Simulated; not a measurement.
Input file:

```
crystal:
  periodic: [false, false, false]
  atoms:
    - {symbol: C, position_ang: [-0.283192, 1.240348, -0.151814]}
    - {symbol: C, position_ang: [0.477658, -0.050168, -0.401251]}
    - {symbol: C, position_ang: [0.013990, -1.189336, 0.469613]}
    - {symbol: F, position_ang: [-1.313373, -1.491838, 0.203208]}
    - {symbol: H, position_ang: [-1.350594, 1.103127, -0.333383]}
    - {symbol: H, position_ang: [0.069831, 2.039593, -0.806352]}
    - {symbol: H, position_ang: [-0.160449, 1.576122, 0.881757]}
    - {symbol: H, position_ang: [0.384433, -0.351625, -1.449523]}
    - {symbol: H, position_ang: [1.547458, 0.093604, -0.211583]}
    - {symbol: H, position_ang: [0.081105, -0.930614, 1.532198]}
    - {symbol: H, position_ang: [0.598631, -2.096114, 0.287631]}
basis:
  gaussian: {orbitals: def2-TZVPP}
hamiltonian: {xc: pbe0, dispersion: d4}
output: {orbitals: {seedname: orbitals}}
```

Launched as:

```sh
dft run in.yaml --threads 4 --pin off --events-out ev --progress --plain --max-ram 10444MiB
```

Geometry: PBE0-D4/def2-TZVP.

These are results of an electronic-structure code, RKS PBE0-D4/def2-TZVPP, not measurements.

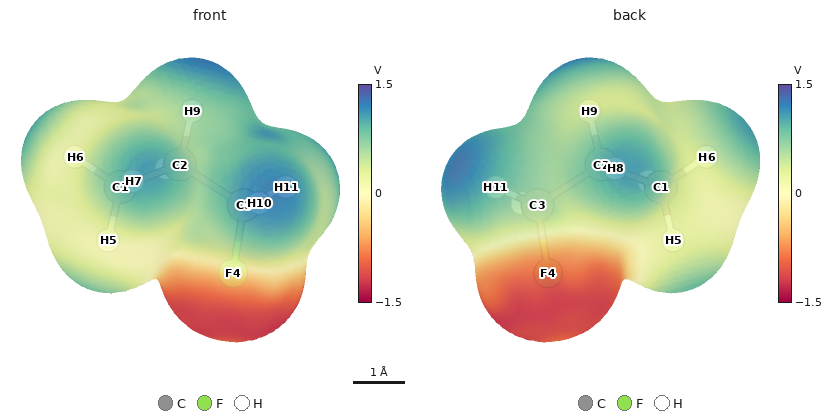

C₃H₇F (SMILES CCCF). The electrostatic potential painted on the density surface at 0.004 e/bohr³, seen from the front and from behind; red is negative and blue positive.

Describe the electrostatic potential map.

The most negative region (about −1.2 V) lies over F4, the most positive (about +1.3 V) over H9, H10 and H11.

Time and hardware: the PBE0-D4/def2-TZVPP single point behind this (11 atoms in its input) took 1.7 s (wall time) on 4 threads of Intel Xeon Platinum 8175M. The host was shared, so the time is rough. The program was a development build.
